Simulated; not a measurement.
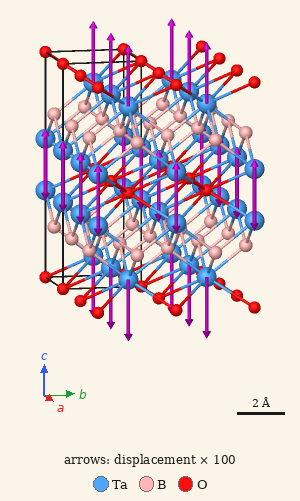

A relaxation of solid Ta₂B₂O (a generated structure, set up in I4/mmm) (coarse preliminary run). The starting structure is drawn; purple arrows show the displacements (the part carried along by the change of the cell is left out), 100 times their true length.

Style: ball-and-stick. Shown: the conventional cell (2 times the calculation's cell), repeated 3 × 2 × 1 with one cell outlined, slightly off an axis. Lengths and directions refer to the drawn axes.

Method: DFT PBE, scalar-relativistic, plane waves, PAW.

Input file:
```yaml
crystal:
  lattice:
    - [-1.73605377, 1.73605377, 4.9352848]
    - [1.73605377, -1.73605377, 4.9352848]
    - [1.73605377, 1.73605377, -4.9352848]
  atoms:
    - { symbol: Ta, position: [0.38518, 0.38518, 0.0] }
    - { symbol: Ta, position: [0.61482, 0.61482, 0.0] }
    - { symbol: B, position: [0.75, 0.25, 0.5] }
    - { symbol: B, position: [0.25, 0.75, 0.5] }
    - { symbol: O, position: [0.0, 0.0, 0.0] }
basis:
  ecutwfc: 420
kpoints:
  mp_grid: { grid: [8, 8, 8] }
hamiltonian:
  xc: pbe
scf:
  occupations: { method: gaussian, width: 0.1 }
  lower_state_search: "off"
output:
  forces: true
  stress: true
  eigenvalues: true
relax:
  adjacent_minimum: "off"
  f_tol: 0.04
  max_steps: 70
  cell: { stress_tol: 0.4 }
```

Run as
```bash
dft run input.yaml --threads 1 --pin off --max-ram 2560MiB --backend cpu --events-out ev --progress --plain --runs-dir out
```

Question: Atoms of which element are displaced furthest, and by how much?

Answer: Tantalum: up to 0.027 Å, against 0.000 Å for boron.

Question: Describe the change and its energy.

Answer: Over 11 accepted moves (15 points after the start) the energy falls by 5.025 eV per cell of the calculation. Largest force component: 4.3 eV/Å at the start, 0.0051 eV/Å at the end. The pressure goes from 13.84 to −0.06 GPa. The line search rejected the trial step at point 7 of the run, counted from 0. The SCF was repeated 3 times at an unchanged geometry on a basis and grid sized afresh for the cell, which shifted the energy by 0.238 eV per cell of the calculation at most. The largest moves relative to the cell, 0.027 Å, are those of Ta1 and Ta2. Ta2 goes along −c. B and O stay in place. The drawn cell changes as follows: a = b 3.472 → 2.835 Å (−18.4 %), c 9.871 → 13.391 Å (+35.7 %); the volume changes by −9.6 %. Among the contacts that change: Ta1–Ta2 2.267 → 3.021 Å, Ta1–Ta1 3.472 → 2.835 Å, B3–B4 2.455 → 2.005 Å, Ta1–O5 2.704 → 2.510 Å. Bond angles that change, for instance: Ta1–B4–Ta1 104.9° → 75.3°, Ta1–B4–Ta2 111.8° → 128.8°. The space group stays I4/mmm (No. 139). Cost: 73 s on 1 thread of Arm Neoverse V2, with other jobs on the host, peak memory 0.37 GiB.
